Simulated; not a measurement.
**TeMoS (2H monolayer): the gap up the ladder of methods**

What gap does each level of theory give for TeMoS (2H monolayer), and in what time?

Main program and level: unnamed code; density functionals, hybrids and G0W0, plane waves, PAW.

**1. Starting point**

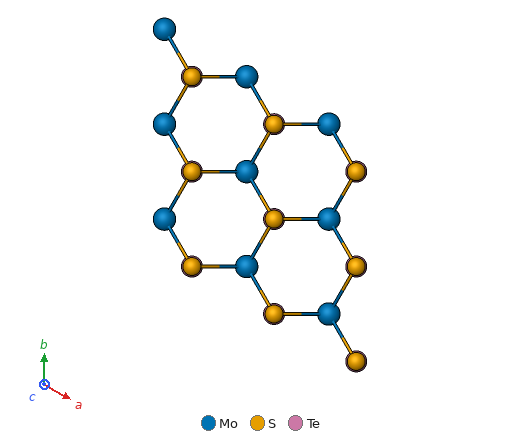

Start, viewed from above; molybdenum blue, sulfur orange, tellurium pink. 3×3×1 cells are drawn.

The cell holds 3 atoms: 1 Mo, 1 S and 1 Te. Its edges and angles: a = 3.293 Å, b = 3.293 Å, c = 29.900 Å, α = 90.0°, β = 90.0°, γ = 120.0°. Vacuum lies along c.

The structure was relaxed with LDA. The runs that relaxed it are not among those shown. Spin-orbit coupling is left out unless a step names it. The Coulomb interaction is cut off across the vacuum.

The logs state that the PAW files were generated under PBE.

**2. LDA on the 6×6×1 mesh**

Levels along a band path and on the mesh show where this functional puts the band edges.

This step: DFT, LDA, plane waves, PAW; PAW set soft_1.

Contents of input.yaml:

```yaml
crystal:
  lattice:
    - [3.2925139257, 0.0, 0.0]
    - [-1.6462569628, 2.851400702, 0.0]
    - [0.0, 0.0, 29.9]
  atoms:
    - { symbol: Mo, position: [0.3333333333, 0.6666666667, 0.5071447089] }
    - { symbol: S, position: [0.6666666667, 0.3333333333, 0.5560503615] }
    - { symbol: Te, position: [0.6666666667, 0.3333333333, 0.4439496385] }
  periodic: [true, true, false]
kpoints:
  mp_grid: { grid: [6, 6, 1] }
  band_path:
    path:
      - [0, 0, 0]
      - [0.5, 0, 0]
      - [0.3333333333333, 0.3333333333333, 0]
      - [0, 0, 0]
    npoints: 10
hamiltonian:
  xc: lda
  pseudopotentials: { kind: paw, paw: { folder: soft_1 }, xc_functional: pbe }
scf:
  occupations: { method: fermi_dirac, width: 0.02 }
  n_extra_bands: 5
output:
  eigenvalues: true
  write_density: true
  write_potential: true
  elf: true
  volumetric_format: npy
```

Command:

```bash
$ dft run input.yaml --threads 4 --pin off --max-ram 17510MiB --backend cpu --events-out ev --progress --plain --runs-dir out
```

Numbers of over 12 decimals in the logs are rounded to 6 here.

The program printed:

```text
scf.n_extra_bands = 5 over 18 filled bands (N_el = 36.0): the run solves 23 bands
Engine: dft, aarch64-unknown-linux-gnu
Pseudopotentials: kind: paw
Pseudopotential: Mo, paw, valence charge 14, recommended cutoff 420 eV (normal), soft_1/Mo.paw
Pseudopotential: S, paw, valence charge 6, recommended cutoff 420 eV (normal), soft_1/S.paw
Pseudopotential: Te, paw, valence charge 16, recommended cutoff 420 eV (normal), soft_1/Te.paw
Functional definition: SPW92
  exchange = slater_x
  correlation = pw_c
Crystal: 3 atoms, lattice volume = 280.709 Å³
Basis set: ecut = 420 eV, 5583 PW (Γ)
Bands: 23, of which v1, the nominal top of the filled ones, is band 18 counted from 1 (17 counted from 0)
Symmetry: 6 space group operations
Space group: P3m1 (ITA 156), of the structure as read, at distance tolerance 6.5e-5 Å
k-points: 7 of 36 (time reversal used)
Non-local potential: Mo, projectors of the file, l = 0: 3, l = 1: 2, l = 2: 2, l = 3: 1
Non-local potential: S, projectors of the file, l = 0: 2, l = 1: 2, l = 2: 1
Non-local potential: Te, projectors of the file, l = 0: 2, l = 1: 2, l = 2: 2, l = 3: 1
PAW form: soft (Blöchl's): semilocal exchange-correlation on the pseudo side does not see the compensation charge
PAW frozen core: Mo, regenerated for the run's functional, and the local potential with it (the file was generated under x = pbe(κ = 0.804, μ = 0.219515), c = pbe(β = 0.066725))
PAW frozen core: S, regenerated for the run's functional, and the local potential with it (the file was generated under x = pbe(κ = 0.804, μ = 0.219515), c = pbe(β = 0.066725))
PAW frozen core: Te, regenerated for the run's functional, and the local potential with it (the file was generated under x = pbe(κ = 0.804, μ = 0.219515), c = pbe(β = 0.066725))
PAW one-centre angular grid: Mo, 590 points (default); XC on 64 Gauss nodes
PAW one-centre angular grid: S, 110 points (default); XC on 64 Gauss nodes
PAW one-centre angular grid: Te, 590 points (default); XC on 64 Gauss nodes
Initial density: superposition of atomic densities (neutral atoms: chi_scale 0, normalization atom)
Initial wavefunctions: pseudopotential atomic-orbital guess
Functional: x = slater, c = lda
SCF iter   1: F=—  HF=-12542.453595 eV  |F-HF|=—  |Δ(HF+E_count)|=         —  Δρ=3.14e-2  dr2=4.95e0  ethr=3.10e-3  ⟨swp⟩=18.3  Hψ=1571  notcnv=0
preconditioner: auto → Resta (q_TF=auto, 1.937 Å⁻¹)  ε∞=2.1  [insulator: Δε(μ)=1.615 eV  Ē_g=8.802 eV  σ=0.020 eV  W_gap=1.00  n_scr=18 (ndim 8)  ℏωp=9.4 eV  f_vac=0.748  D(μ)=0.00/eV (n_scr^D=0)  ε∞_Penn≈2.1  vacuum switching on, ρ_ref=5.6e-3 e/Å³]
SCF iter   2: F=—  HF=-12541.999223 eV  |F-HF|=—  |Δ(HF+E_count)|=   4.54e-1  Δρ=2.14e-2  dr2=6.93e0  ethr=3.10e-3  ⟨swp⟩=4.7  Hψ=489  notcnv=0  defer=7
SCF iter   3: F=—  HF=-12541.375023 eV  |F-HF|=—  |Δ(HF+E_count)|=   6.24e-1  Δρ=9.31e-3  dr2=8.36e-1  ethr=3.10e-3  ⟨swp⟩=5.3  Hψ=406  notcnv=0  defer=4
SCF iter   4: F=—  HF=-12541.314254 eV  |F-HF|=—  |Δ(HF+E_count)|=   6.08e-2  Δρ=7.21e-3  dr2=3.77e-1  ethr=2.32e-3  ⟨swp⟩=3.3  Hψ=267  notcnv=0  defer=5
SCF iter   5: F=—  HF=-12541.271874 eV  |F-HF|=—  |Δ(HF+E_count)|=   4.24e-2  Δρ=2.57e-3  dr2=1.38e-2  ethr=1.05e-3  ⟨swp⟩=2.1  Hψ=218  notcnv=0  defer=5
SCF iter   6: F=—  HF=-12541.276053 eV  |F-HF|=—  |Δ(HF+E_count)|=   4.18e-3  Δρ=1.27e-3  dr2=6.07e-3  ethr=3.84e-5  ⟨swp⟩=3.0  Hψ=388  notcnv=0  defer=7
SCF iter   7: F=—  HF=-12541.274835 eV  |F-HF|=—  |Δ(HF+E_count)|=   1.22e-3  Δρ=3.33e-4  dr2=4.52e-4  ethr=1.69e-5  ⟨swp⟩=3.1  Hψ=337  notcnv=0  defer=7
SCF iter   8: F=—  HF=-12541.274812 eV  |F-HF|=—  |Δ(HF+E_count)|=   2.31e-5  Δρ=2.36e-4  dr2=2.13e-4  ethr=1.26e-6  ⟨swp⟩=2.9  Hψ=303  notcnv=0  defer=7
SCF iter   9: F=—  HF=-12541.274766 eV  |F-HF|=—  |Δ(HF+E_count)|=   4.59e-5  Δρ=9.15e-5  dr2=3.74e-5  ethr=5.90e-7  ⟨swp⟩=3.0  Hψ=285  notcnv=0  defer=7
SCF iter  10: F=—  HF=-12541.274643 eV  |F-HF|=—  |Δ(HF+E_count)|=   1.23e-4  Δρ=1.15e-5  dr2=4.25e-7  ethr=1.04e-7  ⟨swp⟩=4.1  Hψ=370  notcnv=0  defer=7
SCF iter  11: F=-12541.274643 eV  HF=-12541.274643 eV  |F-HF|=1.58e-8  |Δ(HF+E_count)|=   3.44e-8  Δρ=2.78e-6  dr2=3.14e-8  ethr=2.78e-10  ⟨swp⟩=16.9  Hψ=797  notcnv=0
SCF 1 converged in 11 iterations: F = -12541.274643 eV  dr2 = 3.14e-8
[...]
NSCF: frozen V_eff on 31 k-points
WARN: The output density's exchange-correlation potential varies sharply where the density is thin. Do not read a vacuum level from v_tot or v_xc, or from such a field of the output density. On a cell that repeats whose density bears no net charge and no dipole along the vacuum's axis use v_es (v_loc + v_h of the components); under efield.dipole_correction with no amplitude use v_es + v_field, which holds any externa [...]
SCF converged after 11 iterations
Free energy (F): -12541.274643 eV
Harris-Foulkes:  -12541.274643 eV  (|F-HF|=1.58e-8)
Internal energy: -12541.274643 eV  (E = F + TS)
E sigma→0 (E₀):  -12541.274643 eV
Fermi energy:    -4.821463 eV
--- Per-component energies (eV) ---
  E_band       = -981.584637
  E_kinetic    = 705.311120
  E_local      = -76360.421616  (includes V_loc(G=0)·N_el)
  E_nonlocal   = 261.901173
  E_hartree    = 37695.791397
  E_xc         = -386.471734
  E_vxc        = -406.276819  (∫ρ·V_xc dr)
  E_paw        = -8196.779597  (= ΣΔE_a)
  E_vpaw       = -573.675139  (= ΣTr[D̂ρ^β])
  E_aug_tail   = 0.000116  (compensation charges beyond the density's cutoff)
  E_ewald      = 33738.089843
  E_core_change = 1.304655  (= ΣΔE_core)
  E_smearing   = -0.000000  (= −TS)
  E_closure    = 0.000000  (closes the sum)
  Σ components = -12541.274643   (vs F -12541.274643, Δ=0.00e0)
--- Band table (eV; the first three rows and the last of 7) ---
  k-point 0: bands = [... 14 lower, -8.0668, -6.3714, -6.3714, -5.4144, -2.6782 (-2.6782°), -2.6782 (-2.6782°), -1.5150, -1.5150, ... 1 higher]
  k-point 1: bands = [... 14 lower, -8.0065, -6.8915, -6.5954, -5.6182, -3.3912, -2.8687, -2.7036, -1.7929, ... 1 higher]
  k-point 2: bands = [... 14 lower, -8.2889, -7.4460, -6.3550, -6.2495, -3.9777, -3.4301, -2.2774, -1.4932, ... 1 higher]
  k-point 6: bands = [... 14 lower, -8.8498, -8.6263, -7.4984, -5.7700, -4.1915, -3.2022, -2.3560, -0.9400, ... 1 higher]
  ° read free of the cell's end (the report's vacuum.weakly_bound_levels)
```

It took 3.3 s on 4 threads of Arm Neoverse V2, shared host; peak memory 0.51 GiB; 12 s of CPU time.

Numbers from this step:

* filled bands: 18
* gap: 1.191 eV
* valence top at: k = (0.050, 0.000, 0.000)
* conduction bottom at: k = (0.200, 0.200, 0.000)
* least direct gap: 1.579 eV
* cell height: 29.9 Å
* thickness between outer atoms: 3.352 Å
* ionisation potential (top face): 6.135 eV
* electron affinity (top face): 4.944 eV

Over mesh and path the gap is 1.191 eV, from k = (0.050, 0.000, 0.000) to k = (0.200, 0.200, 0.000). The least direct gap found is 1.579 eV, at k = (0.333, 0.333, 0.000). On the 6×6×1 mesh alone the same run gives 1.223 eV, so that mesh misses an edge of LDA: 1.223 − 1.191 = +0.032 eV. The program's warnings for this run: xc potential rough in thin density.

**3. LDA+SOC on the 6×6×1 mesh**

This run has two-component orbitals with spin-orbit coupling.

This step: DFT, LDA with spin-orbit coupling, plane waves, PAW; PAW set soft_1.

Contents of input.yaml:

```yaml
crystal:
  lattice:
    - [3.2925139257, 0.0, 0.0]
    - [-1.6462569628, 2.851400702, 0.0]
    - [0.0, 0.0, 29.9]
  atoms:
    - { symbol: Mo, position: [0.3333333333, 0.6666666667, 0.5071447089] }
    - { symbol: S, position: [0.6666666667, 0.3333333333, 0.5560503615] }
    - { symbol: Te, position: [0.6666666667, 0.3333333333, 0.4439496385] }
  periodic: [true, true, false]
kpoints:
  mp_grid: { grid: [6, 6, 1] }
  band_path:
    path:
      - [0.0, 0.0, 0.0]
      - [0.5, 0.0, 0.0]
      - [0.3333333333, 0.3333333333, 0.0]
      - [0.05, 0.0, 0.0]
      - [0.2, 0.2, 0.0]
    npoints: 1
hamiltonian:
  xc: lda
  pseudopotentials: { kind: paw_fr, paw: { folder: soft_1 }, xc_functional: pbe }
scf:
  occupations: { method: fermi_dirac, width: 0.02 }
  n_extra_bands: 10
magnetization:
  noncollinear: true
  spin_orbit: true
output:
  eigenvalues: true
```

The program printed:

```text
[...]
non-collinear run that drives no moment, with spin-orbit: no starting moment large enough to seed its density (crystal.atoms[].spin), no starting occupations that ask for one, no magnetisation constraint and no magnetic field, so the semilocal B_xc is pinned to zero
Crystal: 3 atoms, lattice volume = 280.709 Å³
Basis set: ecut = 420 eV, 5583 PW (Γ)
Bands: 46, of which v1, the nominal top of the filled ones, is band 36 counted from 1 (35 counted from 0)
Symmetry: 6 space group operations + 6 with time reversal
[...]
k-points: 7 of 36 (time reversal used)
Projection manifold: j_resolved (fully-relativistic pseudo-atomic orbitals)
[...]
Absolute magnetization: 0.0000 μB (∫|m|)
  site 0: m = (+0.0000, +0.0000, +0.0000) μB, |m| = 0.0000 μB  (R = 0.99 Å)
  site 1: m = (+0.0000, +0.0000, +0.0000) μB, |m| = 0.0000 μB  (R = 0.99 Å)
  site 2: m = (+0.0000, +0.0000, +0.0000) μB, |m| = 0.0000 μB  (R = 1.11 Å)
Free energy (F): -12545.005046 eV
[...]
Internal energy: -12545.005046 eV  (E = F + TS)
E sigma→0 (E₀):  -12545.005046 eV
Fermi energy:    -4.818383 eV
[...]
--- Band table (eV; the first three rows and the last of 7) ---
  k-point 0: bands = [... 32 lower, -6.2940, -6.2940, -5.4038, -5.4038, -2.7043 (-2.7043°), -2.7043 (-2.7043°), -2.6497 (-2.6497°), -2.6497 (-2.6497°), ... 6 higher]
  k-point 1: bands = [... 32 lower, -6.5843, -6.5279, -5.6331, -5.5906, -3.4220, -3.4128, -2.9008, -2.8517, ... 6 higher]
  k-point 2: bands = [... 32 lower, -6.3737, -6.3439, -6.2280, -6.2066, -3.9914, -3.9455, -3.4293, -3.4211, ... 6 higher]
  k-point 6: bands = [... 32 lower, -7.4990, -7.4834, -5.8521, -5.6649, -4.1999, -4.1716, -3.1945, -3.1894, ... 6 higher]
  ° read free of the cell's end (the report's vacuum.weakly_bound_levels)
[key lines of the parts left out:]
SCF converged after 12 iterations
Magnetization: |M| = 0.0000 μB,  M = (+0.0000, +0.0000, +0.0000) μB
```

Wall time 9.9 s (4 threads); peak memory 1.2 GiB; 38 s of CPU time.

This step gave:

* gap: 1.165 eV
* valence top at: k = (0.050, 0.000, 0.000)
* conduction bottom at: k = (0.200, 0.200, 0.000)
* least direct gap: 1.465 eV
* cell height: 29.9 Å
* thickness between outer atoms: 3.352 Å
* ionisation potential (top face): 6.117 eV
* electron affinity (top face): 4.951 eV

Over mesh and listed points the gap is 1.165 eV, from k = (0.050, 0.000, 0.000) to k = (0.200, 0.200, 0.000). The least direct gap found is 1.465 eV, at k = (0.333, 0.333, 0.000). On the 6×6×1 mesh alone the same run gives 1.199 eV, so that mesh misses an edge of LDA+SOC: 1.199 − 1.165 = +0.034 eV. LDA+SOC against LDA: 1.165 − 1.191 = −0.026 eV, with the same mesh, set of files (read in its fully relativistic form for the spin-orbit run) and cutoff, and both edges at the same k points. The spin-orbit run sees mesh and listed points alone, so its gap is an upper bound: the coupling can move an edge off these points, the more so as this crystal has no centre of inversion, and the change over the zone, its sign included where it is small, is not known.

**4. HSE06 on the 6×6×1 mesh**

HSE06 mixes in a quarter of exact exchange at short range.

This step: DFT, HSE06, plane waves, PAW; PAW set soft_1.

input.yaml, the sections that differ from step 3:

```yaml
hamiltonian:
  xc: hse06
  pseudopotentials: { kind: paw, paw: { folder: soft_1 } }
scf:
  occupations: { method: fixed }
  n_extra_bands: 5
output:
  eigenvalues: true
  write_density: true
  write_potential: true
  elf: true
  volumetric_format: npy
# crystal, kpoints: as in step 3
# magnetization: removed
```

The program printed:

```text
[...]
davidson cushion auto → on  (no smearing: the cushion is to keep the highest requested band from converging to the state above it; pin scf.eigensolver.cushion to override)
Crystal: 3 atoms, lattice volume = 280.709 Å³
Basis set: ecut = 420 eV, 5583 PW (Γ)
Bands: 23, of which v1, the nominal top of the filled ones, is band 18 counted from 1 (17 counted from 0)
Symmetry: 6 space group operations
[...]
k-points: 7 of 36 (time reversal used)
[...]
k-point 0: bands = [... 14 lower, -8.5610, -6.6285, -6.6285, -5.5768, -2.1348, -2.1348, -1.3074, -0.8975, ... 1 higher]
  k-point 1: bands = [... 14 lower, -8.5158, -7.2223, -6.8883, -5.8481, -2.9258, -2.2870, -2.1947, -1.1761, ... 1 higher]
  k-point 2: bands = [... 14 lower, -8.8357, -7.8855, -6.6634, -6.5325, -3.5712, -2.9999, -1.6419, -0.8115, ... 1 higher]
  k-point 6: bands = [... 14 lower, -9.5249, -9.2127, -8.0058, -5.8958, -3.8365, -2.7353, -1.7771, -0.1366, ... 1 higher]
  the weakly bound empty levels are not read free of the cell's end (exact_exchange)
[key lines of the parts left out:]
Free energy (F): -12846.580618 eV
Fermi energy:    -5.576812 eV
```

It took 56 s on 4 threads; peak memory 3.8 GiB; 3.5 min of CPU time.

This step gave:

```yaml
gap: 1.708 eV
valence_top_at: Γ
conduction_bottom_at: k = (0.200, 0.200, 0.000)
least_direct_gap: 2.059 eV
ionisation_potential_top_face: 6.378 eV
electron_affinity_top_face: 4.670 eV
exact_exchange_fraction: 0.25
```

Over mesh and listed points the gap is 1.708 eV, from k = Γ to k = (0.200, 0.200, 0.000). The least direct gap found is 2.059 eV, at k = (0.333, 0.333, 0.000). On the 6×6×1 mesh alone the same run gives 1.740 eV, so that mesh misses an edge of HSE06: 1.740 − 1.708 = +0.032 eV. HSE06 against LDA: 1.708 − 1.191 = +0.517 eV. Mesh, set of files and cutoff are the same, but the valence top lies at another k point, so this need not be the shift of one pair of states. The program's warnings for this run: metallic iterate; xc potential rough in thin density.

(Continued in part 2 of 2.)

[Paths, hosts, dates, memory and timing lines, banners, echoed tables and standing remarks are left out of the program output.]

[Logs are printed without paths, hosts, clocks, repeated set-up lines and the standing remarks that a program may print on its own settings, such as how far it seeks lower states.]

[Runs of the session that timed out or met a known fault of the program may be left out.]

[Cells called generated may have been cut or substituted from an entry of the Crystallography Open Database or the Materials Project.]

[Hosts, paths, dates, database ids (printed as entryN), source tags and the programs' standing remarks are cut or masked in the printed files.]
